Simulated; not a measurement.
# C$_{3}$H$_{4}$F$_{2}$O (SMILES O=C(F)CCF): what the fields show

Input

```
crystal:
  periodic: [false, false, false]
  atoms:
    - {symbol: C, position_ang: [0.776290, -2.654012, -1.534535]}
    - {symbol: C, position_ang: [1.612841, -2.006126, -0.480849]}
    - {symbol: C, position_ang: [0.783770, -1.484345, 0.672085]}
    - {symbol: F, position_ang: [1.530501, -3.109105, -2.541572]}
    - {symbol: F, position_ang: [1.612527, -0.905649, 1.595156]}
    - {symbol: O, position_ang: [-0.400401, -2.784930, -1.547263]}
    - {symbol: H, position_ang: [2.358504, -2.738255, -0.129173]}
    - {symbol: H, position_ang: [2.192216, -1.192545, -0.947944]}
    - {symbol: H, position_ang: [0.223582, -2.304225, 1.150413]}
    - {symbol: H, position_ang: [0.054550, -0.736873, 0.319500]}
basis:
  gaussian: {orbitals: def2-SVPD}
output: {forces: true, orbitals: {seedname: orbitals}}
hamiltonian: {xc: pbe0}
```

Command:

```sh
dft run input.yaml --threads 2 --pin off --max-ram 4350MiB --events-out events.jsonl --progress --plain --runs-dir runs
```

Geometry: PBE0-D3(BJ)/def2-SVP.

Level of theory: isolated molecule in a Gaussian basis; Kohn-Sham density functional theory, functional PBE0.

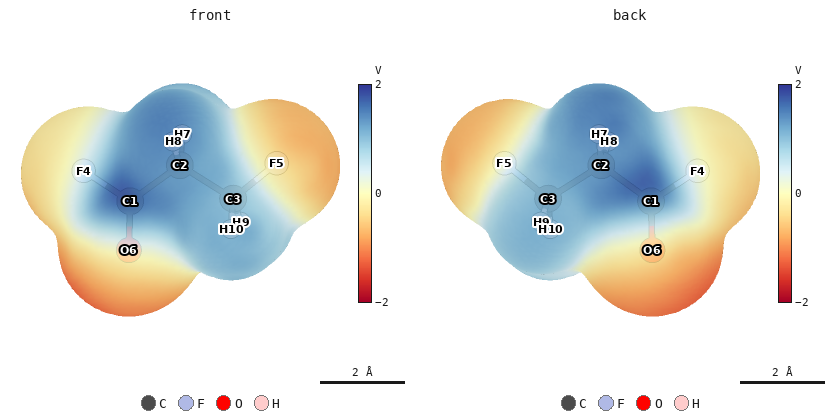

Figure 1. The molecular electrostatic potential painted on the density surface at 0.002 e/bohr³, seen from the front and from behind; red is negative and blue positive.

Which sites attract a positive test charge, and which a negative one?

A positive charge is drawn to the negative regions and a negative charge to the positive ones. The most negative region (about −1.2 V, or −28 kcal/mol for a unit charge) lies over O6, the most positive (about +1.7 V, or +39 kcal/mol for a unit charge) over the π face of C1. O6 is a likely acceptor of a hydrogen bond.

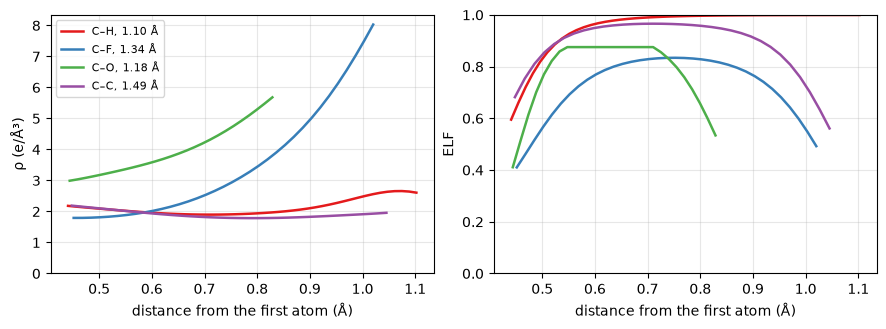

Figure 2. Total electron density and electron localisation function along straight lines between neighbouring atoms. The curves leave out the atomic cores.

What kind of bonding do the profiles show?

C–H (1.10 Å): ρ at the midpoint is about 2 e/Å³; the ELF climbs to about 1 towards the hydrogen, as it does in any bond to H; an ordinary covalent bond to hydrogen.
C–F (1.34 Å): ρ at the midpoint is about 2.3 e/Å³; the ELF peaks at about 0.85 between the atoms: a polar covalent bond.
C–O (1.18 Å): ρ is about 3.5 e/Å³ halfway; the ELF peaks at about 0.90 between the atoms (a short, multiple covalent bond).
C–C (1.49 Å): the density is about 1.8 e/Å³ at the midpoint; the ELF peaks at about 0.95 between the atoms (a shared electron pair).

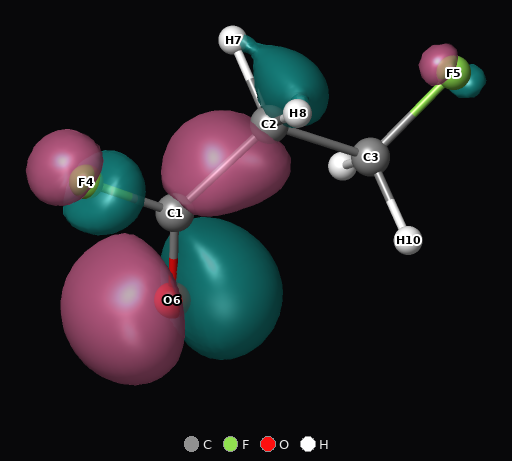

Figure 3. The HOMO at ±0.15 Å⁻³ᐟ² (teal and pink are the two phases), seen at a tilt.

What is the character of this orbital?

By Hirshfeld shares it lies mainly on O6 (about 65 %), C1 (about 10 %), F4 (about 10 %) and C2 (about 10 %); largely a lone pair of O6. Its energy is −9.42 eV.

The run behind this (10 atoms in its input) took 4.8 s on 2 threads of Intel Xeon at 2.7 GHz. The host was shared, and the program was a development build.
